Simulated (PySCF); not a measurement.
# C3H7NSi: core binding energies at several levels of theory, part 2 of 4

PySCF 2.14.0. Atoms count from 0. Earlier steps stand in the parts before.

### 5 Core-electron binding energies: PBE0, X2C

Job settings and geometry (Å):

```
{"job": {"kind": "xps", "xc": "PBE0"}, "charge": 0, "multiplicity": 1}
C      2.330648     1.304028    -0.849906
C      1.335811     0.777728    -0.386254
Si    -0.174573     0.003216     0.332854
C     -1.683931     0.430742    -0.681860
N      0.083985    -1.708388     0.289432
H      3.207116     1.770494    -1.263737
H     -0.332283     0.595871     1.702736
H     -1.839258     1.520357    -0.698872
H     -1.565342     0.074211    -1.715604
H     -2.588759    -0.030537    -0.254786
H     -0.668164    -2.330871     0.564299
H      0.978628    -2.074402     0.596240
```

Method: delta-SCF UKS PBE0, pcX-2 on the ionised atom, pcseg-1 elsewhere, spin-free X2C.

Log:

```text
ground state, core basis on atom 0 (C), 140 functions
  cycle   1  E = -462.95067180  |g| = 5.15e-01
  cycle   2  E = -462.92556491  |g| = 6.03e-01
  cycle   3  E = -463.01134564  |g| = 1.21e-01
  cycle   4  E = -463.01443542  |g| = 5.03e-02
  cycle   5  E = -463.01501241  |g| = 1.66e-02
  cycle   6  E = -463.01508075  |g| = 2.24e-03
  cycle   7  E = -463.01508112  |g| = 6.23e-04
  cycle   8  E = -463.01508048  |g| = 1.33e-04
  E(ground) = -463.01530365 Eh
hole in C 1s of atom 0
  cycle   1  E = -451.78961033  |g| = 1.51e+00
  cycle   2  E = -449.48304655  |g| = 2.21e+00
  cycle   3  E = -452.04873484  |g| = 7.66e-01
  cycle   4  E = -452.30323784  |g| = 3.34e-01
  cycle   5  E = -452.33856322  |g| = 2.06e-01
  cycle   6  E = -452.35628897  |g| = 5.06e-02
  cycle   7  E = -452.35766005  |g| = 1.72e-02
  cycle   8  E = -452.35786706  |g| = 6.26e-03
  cycle   9  E = -452.35794301  |g| = 4.05e-03
  cycle  10  E = -452.35799921  |g| = 2.41e-03
  cycle  11  E = -452.35801626  |g| = 6.83e-04
  cycle  12  E = -452.35801684  |g| = 1.16e-04
  E(ion) = -452.35819429 Eh   <S^2> = 0.8046   hole on atom = 1.000   binding energy = 289.995 eV
ground state, core basis on atom 1 (C), 140 functions
  cycle   1  E = -463.01609590  |g| = 6.16e-02
  cycle   2  E = -463.01552815  |g| = 5.25e-02
  cycle   3  E = -463.01569796  |g| = 4.58e-02
  cycle   4  E = -463.01623546  |g| = 1.36e-03
  cycle   5  E = -463.01623708  |g| = 2.11e-04
  E(ground) = -463.01637233 Eh
hole in C 1s of atom 1
  cycle   1  E = -451.80618651  |g| = 1.51e+00
  cycle   2  E = -451.04306195  |g| = 1.84e+00
  cycle   3  E = -452.15465940  |g| = 6.92e-01
  cycle   4  E = -452.33702876  |g| = 2.42e-01
  cycle   5  E = -452.36804908  |g| = 3.76e-02
  cycle   6  E = -452.36894760  |g| = 1.51e-02
  cycle   7  E = -452.36917039  |g| = 7.07e-03
  cycle   8  E = -452.36931665  |g| = 4.73e-03
  cycle   9  E = -452.36941530  |g| = 3.09e-03
  cycle  10  E = -452.36943476  |g| = 9.18e-04
  cycle  11  E = -452.36943517  |g| = 2.77e-04
  E(ion) = -452.36955680 Eh   <S^2> = 0.8093   hole on atom = 1.000   binding energy = 289.715 eV
ground state, core basis on atom 2 (Si), 151 functions
  cycle   1  E = -463.08476006  |g| = 2.11e-01
  cycle   2  E = -463.08485897  |g| = 3.54e-02
  cycle   3  E = -463.08486737  |g| = 2.88e-02
  cycle   4  E = -463.08499689  |g| = 1.34e-02
  cycle   5  E = -463.08504259  |g| = 1.62e-03
  cycle   6  E = -463.08504308  |g| = 2.88e-04
  E(ground) = -463.08529616 Eh
hole in Si 1s of atom 2
  cycle   1  E = -394.22183285  |g| = 4.39e+00
  cycle   2  E = -394.47768755  |g| = 1.97e+00
  cycle   3  E = -394.79136051  |g| = 9.59e-01
  cycle   4  E = -395.14676271  |g| = 5.27e-01
  cycle   5  E = -395.28468608  |g| = 1.38e-01
  cycle   6  E = -395.29403682  |g| = 2.82e-02
  cycle   7  E = -395.29434843  |g| = 1.13e-02
  cycle   8  E = -395.29440605  |g| = 2.32e-03
  cycle   9  E = -395.29440906  |g| = 4.18e-04
  E(ion) = -395.29462319 Eh   <S^2> = 0.7517   hole on atom = 1.000   binding energy = 1844.678 eV
hole in Si 2p of atom 2
  cycle   1  E = -458.83454665  |g| = 1.23e+00
  cycle   2  E = -458.71497415  |g| = 1.07e+00
  cycle   3  E = -459.02275695  |g| = 5.09e-01
  cycle   4  E = -459.14811366  |g| = 1.60e-01
  cycle   5  E = -459.15988670  |g| = 4.55e-02
  cycle   6  E = -459.16087380  |g| = 1.27e-02
  cycle   7  E = -459.16094912  |g| = 2.76e-03
  cycle   8  E = -459.16095361  |g| = 7.23e-04
  cycle   9  E = -459.16095408  |g| = 2.19e-04
  E(ion) = -459.16118267 Eh   <S^2> = 0.7522   hole on atom = 1.002   binding energy = 106.781 eV
  2p3/2 = 106.544 eV   2p1/2 = 107.161 eV
ground state, core basis on atom 3 (C), 140 functions
  cycle   1  E = -463.01186196  |g| = 5.82e-02
  cycle   2  E = -463.01186282  |g| = 1.42e-02
  cycle   3  E = -463.01184040  |g| = 1.71e-02
  cycle   4  E = -463.01190865  |g| = 4.06e-03
  cycle   5  E = -463.01191271  |g| = 8.02e-04
  cycle   6  E = -463.01191234  |g| = 1.11e-04
  E(ground) = -463.01198900 Eh
hole in C 1s of atom 3
  cycle   1  E = -451.80746871  |g| = 1.51e+00
  cycle   2  E = -451.50518712  |g| = 1.54e+00
  cycle   3  E = -452.33541304  |g| = 2.66e-01
  cycle   4  E = -452.34160388  |g| = 2.18e-01
  cycle   5  E = -452.36619544  |g| = 3.53e-02
  cycle   6  E = -452.36676381  |g| = 1.28e-02
  cycle   7  E = -452.36683972  |g| = 2.90e-03
  cycle   8  E = -452.36684642  |g| = 1.53e-03
  cycle   9  E = -452.36684890  |g| = 4.50e-04
  E(ion) = -452.36696281 Eh   <S^2> = 0.7624   hole on atom = 1.000   binding energy = 289.666 eV
ground state, core basis on atom 4 (N), 140 functions
  cycle   1  E = -463.02551535  |g| = 7.28e-02
  cycle   2  E = -463.02547563  |g| = 2.28e-02
  cycle   3  E = -463.02543081  |g| = 2.68e-02
  cycle   4  E = -463.02558323  |g| = 4.77e-03
  cycle   5  E = -463.02558959  |g| = 8.40e-04
  cycle   6  E = -463.02558929  |g| = 1.57e-04
  E(ground) = -463.02564841 Eh
hole in N 1s of atom 4
  cycle   1  E = -447.48502432  |g| = 1.87e+00
  cycle   2  E = -447.18159958  |g| = 1.83e+00
  cycle   3  E = -448.14230854  |g| = 3.02e-01
  cycle   4  E = -448.14139424  |g| = 2.62e-01
  cycle   5  E = -448.17780445  |g| = 4.11e-02
  cycle   6  E = -448.17860125  |g| = 1.04e-02
  cycle   7  E = -448.17866314  |g| = 2.06e-03
  cycle   8  E = -448.17866575  |g| = 8.91e-04
  cycle   9  E = -448.17866698  |g| = 4.62e-04
  E(ion) = -448.17863940 Eh   <S^2> = 0.7602   hole on atom = 1.000   binding energy = 404.008 eV
```

It took 38 s on 1 thread of Arm Neoverse V1, shared host; peak memory 0.56 GiB.

Binding energies by hole, beside the orbital energy of the ground state; the difference holds orbital relaxation and, for a density functional, its self-interaction error:

| hole | stands for | environment | ΔSCF (eV; 2p as the shell's mean) | −ε (eV) | ⟨S²⟩ |
| --- | --- | --- | --- | --- | --- |
| C1s on C0 | C0 | terminal alkyne carbon | 289.99 | 278.5 | 0.805 |
| C1s on C1 | C1 | alkyne carbon | 289.71 | 278.1 | 0.809 |
| Si1s on Si2 | Si2 | silicon bonded to 2 C, N, H | 1844.68 | 1806.8 | 0.752 |
| Si2p on Si2 | Si2 | silicon bonded to 2 C, N, H | 106.75 | 99.6 | 0.752 |
| C1s on C3 | C3 | methyl carbon bonded to Si | 289.67 | 277.9 | 0.762 |
| N1s on N4 | N4 | nitrogen bonded to Si, 2 H | 404.01 | 391.0 | 0.760 |

With the spin-orbit splitting: Si2 2p3/2 106.54, 2p1/2 107.16 eV. The table gives each 2p level as the mean over the whole 2p shell (two parts 2p3/2, one part 2p1/2), which differs a little from the single hole in the log.

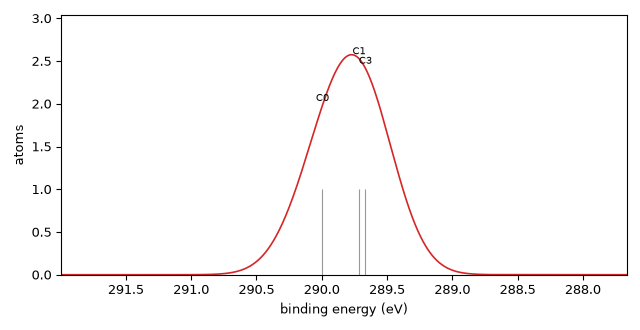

The C1s photoelectron lines, weighted by the number of atoms. Lines are broadened to a width of 0.60 eV (Gaussian).

### 6 X-ray photoelectron lines: PBE, X2C

Settings changed since step 5:

```diff
@@ -1,2 +1,2 @@
-{"job": {"kind": "xps", "xc": "PBE0"}, "charge": 0, "multiplicity": 1}
+{"job": {"kind": "xps", "xc": "PBE"}, "charge": 0, "multiplicity": 1}
 C      2.330648     1.304028    -0.849906
```

With the program's defaults for keys left out, this is: delta-SCF UKS PBE, pcX-2 on the ionised atom, pcseg-1 elsewhere, spin-free X2C.

Log:

```text
ground state, core basis on atom 0 (C), 140 functions
  cycle   1  E = -462.85208239  |g| = 6.94e-01
  cycle   2  E = -462.63916889  |g| = 1.13e+00
  cycle   3  E = -462.95452965  |g| = 2.62e-01
  cycle   4  E = -462.96997598  |g| = 1.04e-01
  cycle   5  E = -462.97238587  |g| = 4.25e-02
  cycle   6  E = -462.97283194  |g| = 6.58e-03
  cycle   7  E = -462.97284526  |g| = 1.98e-03
  cycle   8  E = -462.97284600  |g| = 5.76e-04
  cycle   9  E = -462.97284617  |g| = 8.67e-05
  E(ground) = -462.97312526 Eh
hole in C 1s of atom 0
  cycle   1  E = -451.76281874  |g| = 1.52e+00
  cycle   2  E = -447.59139792  |g| = 2.75e+00
  cycle   3  E = -451.76592102  |g| = 1.01e+00
  cycle   4  E = -452.02844417  |g| = 8.00e-01
  cycle   5  E = -452.25350605  |g| = 4.05e-01
  cycle   6  E = -452.32284930  |g| = 1.21e-01
  cycle   7  E = -452.33113793  |g| = 4.33e-02
  cycle   8  E = -452.33206266  |g| = 1.56e-02
  cycle   9  E = -452.33219077  |g| = 6.16e-03
  cycle  10  E = -452.33221745  |g| = 1.64e-03
  cycle  11  E = -452.33222109  |g| = 6.32e-04
  cycle  12  E = -452.33222182  |g| = 2.60e-04
  E(ion) = -452.33245034 Eh   <S^2> = 0.7821   hole on atom = 1.000   binding energy = 289.548 eV
ground state, core basis on atom 1 (C), 140 functions
  cycle   1  E = -462.97356552  |g| = 7.72e-02
  cycle   2  E = -462.97119979  |g| = 9.96e-02
  cycle   3  E = -462.97194019  |g| = 8.39e-02
  cycle   4  E = -462.97377866  |g| = 7.69e-03
  cycle   5  E = -462.97379497  |g| = 1.05e-03
  cycle   6  E = -462.97379584  |g| = 3.59e-04
  E(ground) = -462.97396902 Eh
hole in C 1s of atom 1
  cycle   1  E = -451.77768481  |g| = 1.52e+00
  cycle   2  E = -448.79958367  |g| = 2.52e+00
  cycle   3  E = -451.86339545  |g| = 9.29e-01
  cycle   4  E = -452.13103579  |g| = 6.88e-01
  cycle   5  E = -452.28192190  |g| = 3.49e-01
  cycle   6  E = -452.33044903  |g| = 1.38e-01
  cycle   7  E = -452.34130030  |g| = 3.42e-02
  cycle   8  E = -452.34189896  |g| = 1.21e-02
  cycle   9  E = -452.34198627  |g| = 3.51e-03
  cycle  10  E = -452.34199898  |g| = 1.45e-03
  cycle  11  E = -452.34200394  |g| = 6.20e-04
  cycle  12  E = -452.34200489  |g| = 1.84e-04
  E(ion) = -452.34217153 Eh   <S^2> = 0.7841   hole on atom = 1.000   binding energy = 289.306 eV
ground state, core basis on atom 2 (Si), 151 functions
  cycle   1  E = -463.04299842  |g| = 2.70e-01
  cycle   2  E = -463.04296836  |g| = 5.54e-02
  cycle   3  E = -463.04279485  |g| = 5.31e-02
  cycle   4  E = -463.04312609  |g| = 3.17e-02
  cycle   5  E = -463.04337218  |g| = 6.59e-03
  cycle   6  E = -463.04338478  |g| = 1.40e-03
  cycle   7  E = -463.04338522  |g| = 2.23e-04
  E(ground) = -463.04370895 Eh
hole in Si 1s of atom 2
  cycle   1  E = -394.21477485  |g| = 4.42e+00
  cycle   2  E = -393.61724151  |g| = 2.56e+00
  cycle   3  E = -393.78801940  |g| = 1.57e+00
  cycle   4  E = -394.85200335  |g| = 8.90e-01
  cycle   5  E = -395.22224185  |g| = 3.73e-01
  cycle   6  E = -395.29306071  |g| = 8.89e-02
  cycle   7  E = -395.29591096  |g| = 4.74e-02
  cycle   8  E = -395.29691785  |g| = 1.16e-02
  cycle   9  E = -395.29698703  |g| = 3.55e-03
  cycle  10  E = -395.29699399  |g| = 8.08e-04
  cycle  11  E = -395.29699494  |g| = 3.51e-04
  E(ion) = -395.29727007 Eh   <S^2> = 0.7513   hole on atom = 1.000   binding energy = 1843.474 eV
hole in Si 2p of atom 2
  cycle   1  E = -458.80330994  |g| = 1.24e+00
  cycle   2  E = -458.14703615  |g| = 1.52e+00
  cycle   3  E = -458.73150114  |g| = 8.48e-01
  cycle   4  E = -459.07677808  |g| = 3.33e-01
  cycle   5  E = -459.12601292  |g| = 1.16e-01
  cycle   6  E = -459.13221768  |g| = 4.07e-02
  cycle   7  E = -459.13300806  |g| = 1.16e-02
  cycle   8  E = -459.13307369  |g| = 2.70e-03
  cycle   9  E = -459.13307891  |g| = 4.95e-04
  E(ion) = -459.13337162 Eh   <S^2> = 0.7514   hole on atom = 1.002   binding energy = 106.406 eV
  2p3/2 = 106.164 eV   2p1/2 = 106.789 eV
ground state, core basis on atom 3 (C), 140 functions
  cycle   1  E = -462.96987977  |g| = 7.32e-02
  cycle   2  E = -462.96979083  |g| = 2.66e-02
  cycle   3  E = -462.96956028  |g| = 4.04e-02
  cycle   4  E = -462.96991436  |g| = 1.59e-02
  cycle   5  E = -462.96997668  |g| = 3.17e-03
  cycle   6  E = -462.96997867  |g| = 4.45e-04
  E(ground) = -462.97006771 Eh
hole in C 1s of atom 3
  cycle   1  E = -451.77659432  |g| = 1.52e+00
  cycle   2  E = -450.84223777  |g| = 1.98e+00
  cycle   3  E = -452.23483393  |g| = 4.56e-01
  cycle   4  E = -452.14026208  |g| = 5.86e-01
  cycle   5  E = -452.33071339  |g| = 1.19e-01
  cycle   6  E = -452.33710745  |g| = 4.77e-02
  cycle   7  E = -452.33808577  |g| = 1.21e-02
  cycle   8  E = -452.33815782  |g| = 3.74e-03
  cycle   9  E = -452.33816424  |g| = 6.54e-04
  cycle  10  E = -452.33816617  |g| = 1.60e-04
  E(ion) = -452.33831410 Eh   <S^2> = 0.7603   hole on atom = 1.000   binding energy = 289.305 eV
ground state, core basis on atom 4 (N), 140 functions
  cycle   1  E = -462.98333727  |g| = 9.04e-02
  cycle   2  E = -462.98312239  |g| = 3.72e-02
  cycle   3  E = -462.98256757  |g| = 6.11e-02
  cycle   4  E = -462.98334083  |g| = 1.75e-02
  cycle   5  E = -462.98342109  |g| = 1.56e-03
  cycle   6  E = -462.98342023  |g| = 2.83e-04
  E(ground) = -462.98347663 Eh
hole in N 1s of atom 4
  cycle   1  E = -447.45367478  |g| = 1.88e+00
  cycle   2  E = -445.20951275  |g| = 2.66e+00
  cycle   3  E = -447.88991144  |g| = 6.39e-01
  cycle   4  E = -447.92371181  |g| = 5.86e-01
  cycle   5  E = -448.04952485  |g| = 4.22e-01
  cycle   6  E = -448.14579226  |g| = 7.59e-02
  cycle   7  E = -448.14871074  |g| = 1.75e-02
  cycle   8  E = -448.14883884  |g| = 7.53e-03
  cycle   9  E = -448.14886822  |g| = 2.06e-03
  cycle  10  E = -448.14886961  |g| = 5.18e-04
  cycle  11  E = -448.14886947  |g| = 1.57e-04
  E(ion) = -448.14880561 Eh   <S^2> = 0.7583   hole on atom = 1.000   binding energy = 403.672 eV
```

Wall time 22 s (1 thread of Arm Neoverse V1, shared host); peak memory 0.56 GiB.

Binding energies by hole, beside the orbital energy of the ground state; the difference holds orbital relaxation and, for a density functional, its self-interaction error:

| hole | stands for | environment | ΔSCF (eV; 2p as the shell's mean) | −ε (eV) | ⟨S²⟩ |
| --- | --- | --- | --- | --- | --- |
| C1s on C0 | C0 | terminal alkyne carbon | 289.55 | 269.1 | 0.782 |
| C1s on C1 | C1 | alkyne carbon | 289.31 | 268.8 | 0.784 |
| Si1s on Si2 | Si2 | silicon bonded to 2 C, N, H | 1843.47 | 1783.6 | 0.751 |
| Si2p on Si2 | Si2 | silicon bonded to 2 C, N, H | 106.37 | 94.1 | 0.751 |
| C1s on C3 | C3 | methyl carbon bonded to Si | 289.30 | 268.7 | 0.760 |
| N1s on N4 | N4 | nitrogen bonded to Si, 2 H | 403.67 | 380.2 | 0.758 |

With the spin-orbit splitting: Si2 2p3/2 106.16, 2p1/2 106.79 eV. The table gives each 2p level as the mean over the whole 2p shell (two parts 2p3/2, one part 2p1/2), which differs a little from the single hole in the log.

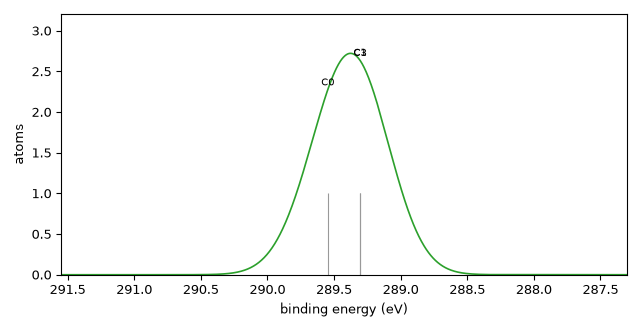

The C1s photoelectron lines, weighted by the number of atoms. Lines are broadened to a width of 0.60 eV (Gaussian).

### 7 Core holes by ΔSCF: HF, X2C

Settings changed since step 6:

```diff
@@ -1,2 +1,2 @@
-{"job": {"kind": "xps", "xc": "PBE"}, "charge": 0, "multiplicity": 1}
+{"job": {"kind": "xps", "xc": "HF"}, "charge": 0, "multiplicity": 1}
 C      2.330648     1.304028    -0.849906
```

Method: delta-SCF UKS HF, pcX-2 on the ionised atom, pcseg-1 elsewhere, spin-free X2C.

Log:

```text
ground state, core basis on atom 0 (C), 140 functions
  cycle   1  E = -461.57184628  |g| = 3.83e-01
  cycle   2  E = -461.62317370  |g| = 1.15e-01
  cycle   3  E = -461.62724509  |g| = 5.95e-02
  cycle   4  E = -461.62817427  |g| = 1.23e-02
  cycle   5  E = -461.62821702  |g| = 4.02e-03
  cycle   6  E = -461.62822188  |g| = 9.95e-04
  cycle   7  E = -461.62822237  |g| = 3.02e-04
  E(ground) = -461.62822237 Eh
hole in C 1s of atom 0
  cycle   1  E = -450.38549836  |g| = 1.48e+00
  cycle   2  E = -450.62612258  |g| = 9.65e-01
  cycle   3  E = -450.93320172  |g| = 2.11e-01
  cycle   4  E = -450.95293877  |g| = 5.41e-02
  cycle   5  E = -450.95533218  |g| = 2.78e-02
  cycle   6  E = -450.95781182  |g| = 2.52e-02
  cycle   7  E = -450.96141920  |g| = 2.26e-02
  cycle   8  E = -450.96717518  |g| = 1.58e-02
  cycle   9  E = -450.96781555  |g| = 2.07e-03
  cycle  10  E = -450.96781746  |g| = 1.17e-03
  cycle  11  E = -450.96782013  |g| = 5.37e-04
  cycle  12  E = -450.96782019  |g| = 4.10e-04
  E(ion) = -450.96782019 Eh   <S^2> = 1.2193   hole on atom = 1.000   binding energy = 290.084 eV
ground state, core basis on atom 1 (C), 140 functions
  cycle   1  E = -461.63001995  |g| = 2.73e-02
  cycle   2  E = -461.63009612  |g| = 8.69e-03
  cycle   3  E = -461.63010919  |g| = 5.63e-03
  cycle   4  E = -461.63011671  |g| = 3.58e-04
  E(ground) = -461.63011671 Eh
hole in C 1s of atom 1
  cycle   1  E = -450.41084929  |g| = 1.49e+00
  cycle   2  E = -450.62565980  |g| = 9.81e-01
  cycle   3  E = -450.94936241  |g| = 2.28e-01
  cycle   4  E = -450.97161257  |g| = 4.95e-02
  cycle   5  E = -450.97378393  |g| = 2.69e-02
  cycle   6  E = -450.97606296  |g| = 2.51e-02
  cycle   7  E = -450.97983995  |g| = 2.29e-02
  cycle   8  E = -450.98690290  |g| = 1.74e-02
  cycle   9  E = -450.98682374  |g| = 6.59e-03
  cycle  10  E = -450.98703071  |g| = 3.01e-03
  cycle  11  E = -450.98703634  |g| = 2.43e-03
  cycle  12  E = -450.98706327  |g| = 3.02e-04
  cycle  13  E = -450.98706316  |g| = 2.81e-04
  E(ion) = -450.98706316 Eh   <S^2> = 1.2527   hole on atom = 1.000   binding energy = 289.612 eV
ground state, core basis on atom 2 (Si), 151 functions
  cycle   1  E = -461.70021359  |g| = 7.59e-02
  cycle   2  E = -461.70053421  |g| = 9.33e-03
  cycle   3  E = -461.70055273  |g| = 3.28e-03
  cycle   4  E = -461.70055546  |g| = 1.15e-03
  cycle   5  E = -461.70055591  |g| = 4.75e-04
  E(ground) = -461.70055591 Eh
hole in Si 1s of atom 2
  cycle   1  E = -392.74882201  |g| = 4.32e+00
  cycle   2  E = -393.66180885  |g| = 1.02e+00
  cycle   3  E = -393.77982577  |g| = 1.69e-01
  cycle   4  E = -393.78991933  |g| = 8.17e-02
  cycle   5  E = -393.79330382  |g| = 1.14e-02
  cycle   6  E = -393.79339201  |g| = 3.93e-03
  cycle   7  E = -393.79341357  |g| = 1.74e-03
  cycle   8  E = -393.79341949  |g| = 1.09e-03
  cycle   9  E = -393.79342270  |g| = 7.20e-04
  cycle  10  E = -393.79342489  |g| = 5.92e-04
  cycle  11  E = -393.79342648  |g| = 5.60e-04
  cycle  12  E = -393.79342860  |g| = 5.36e-04
  cycle  13  E = -393.79343882  |g| = 4.11e-04
  E(ion) = -393.79343882 Eh   <S^2> = 0.7551   hole on atom = 1.000   binding energy = 1847.847 eV
hole in Si 2p of atom 2
  cycle   1  E = -457.46274437  |g| = 1.21e+00
  cycle   2  E = -457.72370858  |g| = 4.47e-01
  cycle   3  E = -457.77525682  |g| = 1.01e-01
  cycle   4  E = -457.77986454  |g| = 3.45e-02
  cycle   5  E = -457.78055597  |g| = 8.08e-03
  cycle   6  E = -457.78062833  |g| = 3.88e-03
  cycle   7  E = -457.78065874  |g| = 2.10e-03
  cycle   8  E = -457.78067078  |g| = 1.57e-03
  cycle   9  E = -457.78068004  |g| = 1.37e-03
  cycle  10  E = -457.78068851  |g| = 1.30e-03
  cycle  11  E = -457.78070296  |g| = 1.23e-03
  cycle  12  E = -457.78075265  |g| = 9.72e-04
  cycle  13  E = -457.78080129  |g| = 5.88e-04
  cycle  14  E = -457.78081035  |g| = 2.70e-04
  E(ion) = -457.78081035 Eh   <S^2> = 0.7792   hole on atom = 1.002   binding energy = 106.662 eV
  2p3/2 = 106.446 eV   2p1/2 = 107.041 eV
ground state, core basis on atom 3 (C), 140 functions
  cycle   1  E = -461.62474296  |g| = 2.56e-02
  cycle   2  E = -461.62482796  |g| = 4.01e-03
  cycle   3  E = -461.62483297  |g| = 2.01e-03
  cycle   4  E = -461.62483409  |g| = 5.73e-04
  cycle   5  E = -461.62483422  |g| = 2.02e-04
  E(ground) = -461.62483422 Eh
hole in C 1s of atom 3
  cycle   1  E = -450.41321885  |g| = 1.49e+00
  cycle   2  E = -450.78143677  |g| = 7.48e-01
  cycle   3  E = -450.96474202  |g| = 9.65e-02
  cycle   4  E = -450.96863812  |g| = 2.31e-02
  cycle   5  E = -450.96910720  |g| = 1.58e-02
  cycle   6  E = -450.96946947  |g| = 8.17e-03
  cycle   7  E = -450.96962630  |g| = 2.87e-03
  cycle   8  E = -450.96963919  |g| = 1.08e-03
  cycle   9  E = -450.96964110  |g| = 3.72e-04
  E(ion) = -450.96964110 Eh   <S^2> = 0.7832   hole on atom = 1.000   binding energy = 289.943 eV
ground state, core basis on atom 4 (N), 140 functions
  cycle   1  E = -461.63902827  |g| = 3.26e-02
  cycle   2  E = -461.63913292  |g| = 5.69e-03
  cycle   3  E = -461.63913929  |g| = 2.78e-03
  cycle   4  E = -461.63914107  |g| = 4.40e-04
  E(ground) = -461.63914107 Eh
hole in N 1s of atom 4
  cycle   1  E = -446.09433860  |g| = 1.84e+00
  cycle   2  E = -446.52538351  |g| = 9.88e-01
  cycle   3  E = -446.78048552  |g| = 1.03e-01
  cycle   4  E = -446.78418826  |g| = 2.40e-02
  cycle   5  E = -446.78461870  |g| = 1.60e-02
  cycle   6  E = -446.78488781  |g| = 6.95e-03
  cycle   7  E = -446.78496706  |g| = 2.14e-03
  cycle   8  E = -446.78497387  |g| = 7.92e-04
  cycle   9  E = -446.78497481  |g| = 3.08e-04
  E(ion) = -446.78497481 Eh   <S^2> = 0.7751   hole on atom = 1.000   binding energy = 404.202 eV
```

Run time: 24 s. Hardware: 1 thread of Arm Neoverse V1, shared host; peak memory 0.56 GiB.

Binding energies by hole, beside the orbital energy of the ground state; the difference holds orbital relaxation and, for a density functional, its self-interaction error:

| hole | stands for | environment | ΔSCF (eV; 2p as the shell's mean) | −ε (eV) | ⟨S²⟩ |
| --- | --- | --- | --- | --- | --- |
| C1s on C0 | C0 | terminal alkyne carbon | 290.08 (doubtful) | 305.9 | 1.219 |
| C1s on C1 | C1 | alkyne carbon | 289.61 (doubtful) | 305.3 | 1.253 |
| Si1s on Si2 | Si2 | silicon bonded to 2 C, N, H | 1847.85 | 1876.3 | 0.755 |
| Si2p on Si2 | Si2 | silicon bonded to 2 C, N, H | 106.64 | 115.3 | 0.779 |
| C1s on C3 | C3 | methyl carbon bonded to Si | 289.94 | 305.1 | 0.783 |
| N1s on N4 | N4 | nitrogen bonded to Si, 2 H | 404.20 | 423.0 | 0.775 |

Doubtful: the ion did not converge, its hole moved, or its ⟨S²⟩ is well above 0.75.

With the spin-orbit splitting: Si2 2p3/2 106.45, 2p1/2 107.04 eV. The table gives each 2p level as the mean over the whole 2p shell (two parts 2p3/2, one part 2p1/2), which differs a little from the single hole in the log.

[end of part 2 of 4]
